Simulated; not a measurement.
# N$_{2}$Se: what the fields show

Input

```
crystal:
  periodic: [false, false, false]
  atoms:
    - {symbol: N, position_ang: [0.000000, 0.000000, -1.330659]}
    - {symbol: "N", position_ang: [0.000000, 0.000000, -0.208061]}
    - {symbol: Se, position_ang: [0.000000, 0.000000, 1.538720]}
basis:
  gaussian:
    orbitals: def2-TZVPD
hamiltonian:
  xc: pbe0
output:
  forces: true
  orbitals: {seedname: orbitals}
```

Launched as:

```sh
dft run input.yaml --threads 1 --pin off --max-ram 2610MiB --events-out events.jsonl --progress --plain --runs-dir runs
```

Geometry: PBE0-D3(BJ)/def2-SVP.

The calculation used isolated molecule in a Gaussian basis; Kohn-Sham density functional theory, functional PBE0.

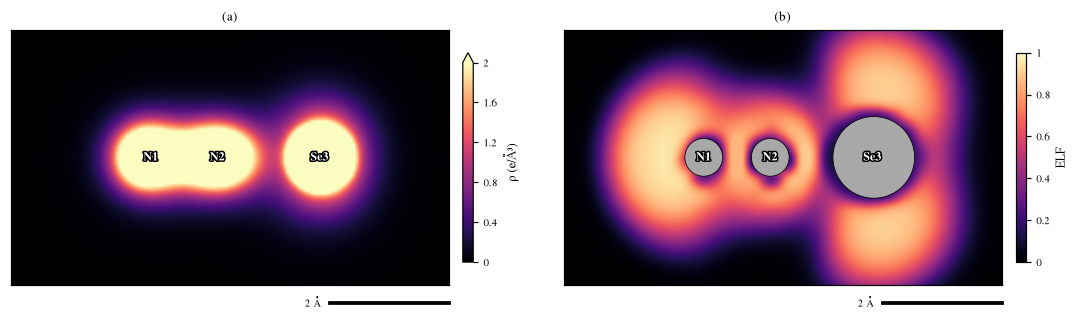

Figure 1. (a) electron density; (b) electron localisation function on a plane that holds the molecular axis. Grey discs cover the atomic cores in the ELF map.

What does the map show?

- Atoms in the plane: N and Se.
- N–N (1.12 Å): the density is about 4.2 e/Å³ at the midpoint; the ELF peaks at about 0.85 between the atoms (a short, multiple covalent bond).
- Se–N (1.75 Å): the density is about 1.2 e/Å³ at the midpoint; the ELF peaks at about 0.90 between the atoms (localised, covalent bonding).
- The ELF also peaks beside Se3 and N1, away from the bonds: lone-pair regions.

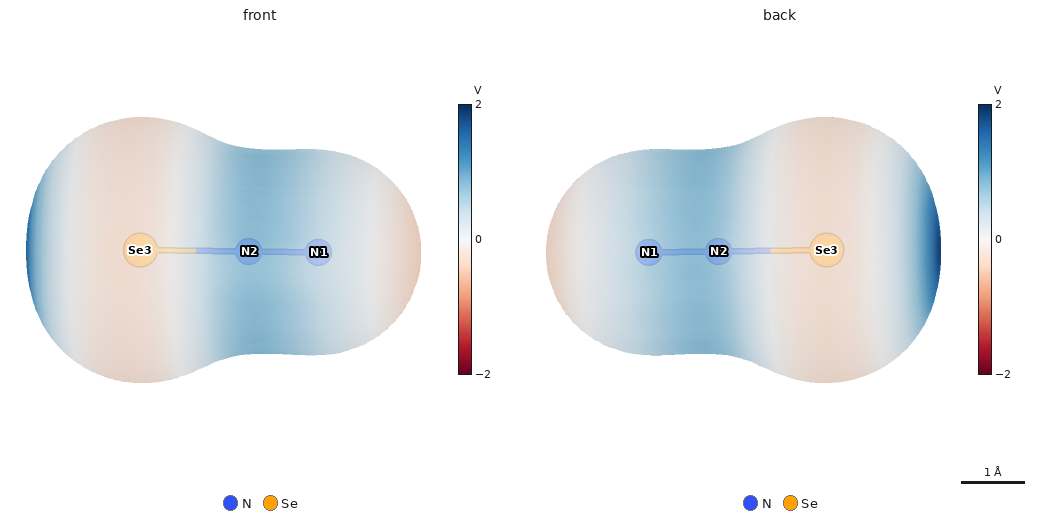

Figure 2. The electrostatic potential painted on the density surface at 0.002 e/bohr³, seen from the front and from behind; red is negative and blue positive.

Which sites attract a positive test charge, and which a negative one?

A positive charge is drawn to the negative regions and a negative charge to the positive ones. The most negative region (about −0.4 V) lies over N1, the most positive (about +1.8 V) over Se3.

What dipole moment does the calculation give?

Its dipole moment is 0.21 D.

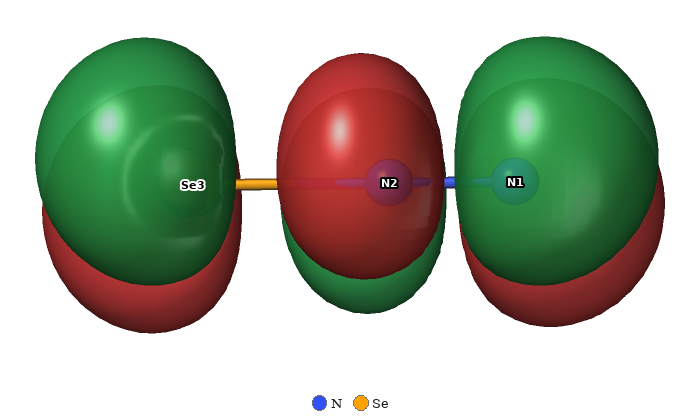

Figure 3. The LUMO at ±0.08 Å⁻³ᐟ² (green and red are the two phases), seen from one side.

Describe this orbital and give its energy.

By Hirshfeld shares it lies mainly on N1 (about 45 %), N2 (about 35 %) and Se3 (about 25 %); π-antibonding (π*) across N1–N2. It is one of a degenerate set, so its orientation is arbitrary. Its energy is −1.62 eV.

Run time: the run behind this (3 atoms in its input) took 3 s of wall time on one thread of Arm Neoverse V2. The host was shared, and the program was a development build.
